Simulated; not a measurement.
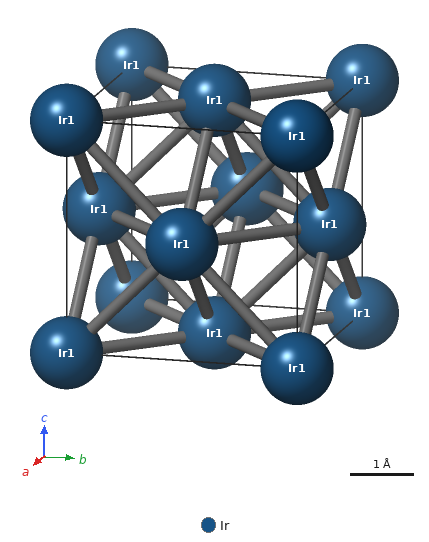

The input geometry (ball-and-stick view of the cell 4 times as large as that of the calculation, set on its symmetry axes, seen slightly off an axis; atoms are numbered from 1 in the order of the input). An atom can appear more than once, as a periodic image. Near neighbours in the periodic cell (some may lie outside the picture): Ir has 12 Ir at 2.72 Å.

Run report: Ir, single-point calculation

The run: single-point calculation of Ir (Fm-3m, 1 atom in the cell). Method and program: DFT PBE, scalar-relativistic, plane waves, PAW, no spin polarisation.

Figures and captions count atoms from 1; the log counts them from 0 in places.

## Output
```
Engine: dft, aarch64-unknown-linux-gnu
Pseudopotentials: kind: paw
Pseudopotential: Ir, paw, valence charge 17, recommended cutoff 420 eV (normal), Ir.paw
Functional definition: PBE
  parameter kappa = 0.804
  parameter beta = 0.06672455060314922
  exchange = pbe_x(kappa = kappa, mu = beta*pi^2/3)
  correlation = pbe_c(beta = beta)
Crystal: 1 atoms, lattice volume = 14.156 Å³
Basis set: ecut = 420 eV, 283 PW (Γ), exchange–correlation on 40×40×40 points (8 copies of the dense FFT grid, shifted against one another)
Bands: 13, of which v1, the nominal top of the filled ones, is band 9 counted from 1 (8 counted from 0)
Symmetry: 48 space group operations
Space group: Fm-3m (ITA 225), of the structure as read, at distance tolerance 2.4e-5 Å
k-points: 29 of 512
Non-local potential: Ir, projectors of the file, l = 0: 3, l = 1: 2, l = 2: 2, l = 3: 1
PAW form: soft (Blöchl's): semilocal exchange-correlation on the pseudo side does not see the compensation charge
PAW one-centre angular grid: Ir, 590 points (default); XC on 64 Gauss nodes
Initial density: superposition of atomic densities (neutral atoms: chi_scale 0, normalization atom), corrected by the library's trained network
Initial wavefunctions: pseudopotential atomic-orbital guess
Functional: x = pbe(κ = 0.804, μ = 0.2195149727645171), c = pbe(β = 0.06672455060314922)
SCF iter   1: F=—  HF=-11935.227769 eV  |F-HF|=—  |Δ(HF+E_count)|=         —  Δρ=7.49e-3  dr2=1.39e-3  ethr=1.77e-3  ⟨swp⟩=5.0  Hψ=1882  notcnv=0
preconditioner: auto → none  [metal: Δε(μ)=0.068 eV  Ē_g=14.202 eV  σ=0.100 eV  W_gap=0.37  n_scr=0 (ndim 8)  ℏωp=29.6 eV  f_vac=0.000  D(μ)=1.69/eV (n_scr^D=26)]
SCF iter   2: F=—  HF=-11935.228234 eV  |F-HF|=—  |Δ(HF+E_count)|=   4.65e-4  Δρ=3.51e-3  dr2=2.85e-4  ethr=8.17e-6  ⟨swp⟩=2.2  Hψ=707  notcnv=0
SCF iter   3: F=—  HF=-11935.228475 eV  |F-HF|=—  |Δ(HF+E_count)|=   2.42e-4  Δρ=6.22e-4  dr2=3.99e-5  ethr=1.67e-6  ⟨swp⟩=2.2  Hψ=484  notcnv=0
SCF iter   4: F=—  HF=-11935.228464 eV  |F-HF|=—  |Δ(HF+E_count)|=   1.14e-5  Δρ=1.17e-4  dr2=7.08e-7  ethr=2.35e-7  ⟨swp⟩=2.3  Hψ=531  notcnv=0
iter 5 did not close the SCF: its close was put off for the readings that it lacked (scf_convergence_deferred on its scf_iter line)
SCF iter   5: F=-11935.228465 eV  HF=-11935.228465 eV  |F-HF|=5.82e-9  |Δ(HF+E_count)|=   5.05e-7  Δρ=1.75e-5  dr2=2.07e-8  ethr=4.16e-9  ⟨swp⟩=2.0  Hψ=498  notcnv=0
SCF iter   6: F=-11935.228465 eV  HF=-11935.228465 eV  |F-HF|=2.24e-9  |Δ(HF+E_count)|=   1.90e-9  Δρ=6.40e-6  dr2=3.81e-9  ethr=1.22e-10  ⟨swp⟩=3.0  Hψ=1248  notcnv=0
SCF 1 converged in 6 iterations: F = -11935.228465 eV  dr2 = 3.81e-9
  greatest PAW one-centre occupation: 1.000 electrons in one spin orbital (limit 2), on the Ir atom at site 0 (counted from 0), in its partial waves of l = 0
```

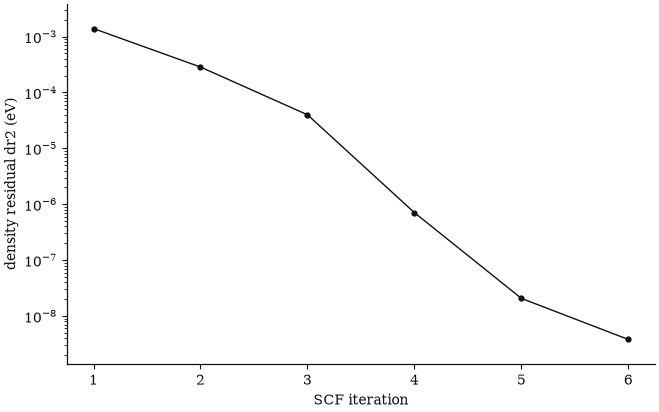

Convergence of the self-consistent field: density residual dr2 against the SCF iteration. The residual falls at every step.

```
SCF converged after 6 iterations
Free energy (F): -11935.228465 eV
Harris-Foulkes:  -11935.228465 eV  (|F-HF|=2.24e-9)
Internal energy: -11935.219854 eV  (E = F + TS)
E sigma→0 (E₀):  -11935.224159 eV
Entropy (-TS):   -0.008611 eV (-8.611 meV/atom)
Fermi energy:    25.863221 eV
--- Per-component energies (eV) ---
  E_band       = -82.500643
  E_kinetic    = 623.661814
  E_local      = -1064.499613  (includes V_loc(G=0)·N_el)
  E_nonlocal   = 72.639234
  E_hartree    = 409.058904
  E_xc         = -268.259584
  E_vxc        = -300.493285  (∫ρ·V_xc dr)
  E_paw        = -9223.461097  (= ΣΔE_a)
  E_vpaw       = -231.928668  (= ΣTr[D̂ρ^β])
  E_aug_tail   = 0.000055  (compensation charges beyond the density's cutoff)
  E_ewald      = -2484.359567
  E_smearing   = -0.008611  (= −TS)
  E_closure    = 0.000000  (closes the sum)
  Σ components = -11935.228465   (vs F -11935.228465, Δ=0.00e0)
--- Forces (eV/Å), atoms counted from 1 ---
  atom   1  Ir    -0.00000000    -0.00000000     0.00000000
  max |Σ_I F_I| component: 7.40e-32 eV/Å
--- Stress (GPa, compression-positive) ---
       10.250248       0.000000       0.000000
        0.000000      10.250248      -0.000000
        0.000000      -0.000000      10.250248
  P = ⅓ Tr σ = 10.2502 GPa (102.502 kbar)
--- Band table (eV; the first three rows and the last of 29) ---
  k-point 0: bands = ["-67.0532", "-23.5391", "-23.5391", "-23.5391", "14.6885", "21.9214", "21.9214", "21.9214", "24.6240", "24.6240", "39.3958", "44.9272", "44.9272"]
  k-point 1: bands = ["-67.0436", "-23.6588", "-23.5555", "-23.5555", "15.3637", "21.5975", "22.1847", "22.1847", "24.4783", "24.4783", "40.5060", "42.5941", "46.0604"]
  k-point 2: bands = ["-67.0203", "-23.9416", "-23.5950", "-23.5950", "16.9009", "21.4063", "22.3647", "22.3647", "24.7983", "24.7983", "39.2679", "42.0596", "48.9563"]
  k-point 28: bands = ["-66.9654", "-24.0607", "-24.0607", "-23.8395", "19.5517", "20.9273", "20.9273", "24.0049", "27.3063", "33.9571", "34.8323", "34.8323", "39.1045"]
```

The run was set up as follows.

## Input file
```yaml
crystal:
  lattice:
    - [0.0, 1.9200010851, 1.9200010851]
    - [1.9200010851, 0.0, 1.9200010851]
    - [1.9200010851, 1.9200010851, 0.0]
  atoms:
    - { symbol: Ir, position: [0.0, 0.0, 0.0] }
basis:
  ecutwfc: 420
kpoints:
  mp_grid: { grid: [8, 8, 8] }
hamiltonian:
  xc: pbe
scf:
  occupations: { method: gaussian, width: 0.1 }
output:
  forces: true
  stress: true
  eigenvalues: true
```

Run as:
```bash
dft run input.yaml --threads 4 --pin off --max-ram 9216MiB --backend cpu --events-out ev --progress --plain --runs-dir out
```

## Summary

```csv
quantity,value
outcome,converged
space group (tolerance 0.01 Å),Fm-3m (225)
electrons treated,17
free energy,−11935.2285 eV
Fermi energy,25.863 eV
gap on the k-point mesh,none (metallic)
pressure,10.25 GPa
largest force (length of the vector),under 0.001 eV/Å
hardware,"4 threads of Arm Neoverse V1, 24 GiB of memory available, shared host"
peak memory,0.28 GiB
```

## Remarks

Spin–orbit coupling is left out, which matters for Ir. The cell is under a pressure of 10.3 GPa at this level, so it is not at its equilibrium volume.

Run time: the PBE single point behind this took 0.29 s on 4 threads of Arm Neoverse V1. The machine was shared with other jobs. The program was a development build.
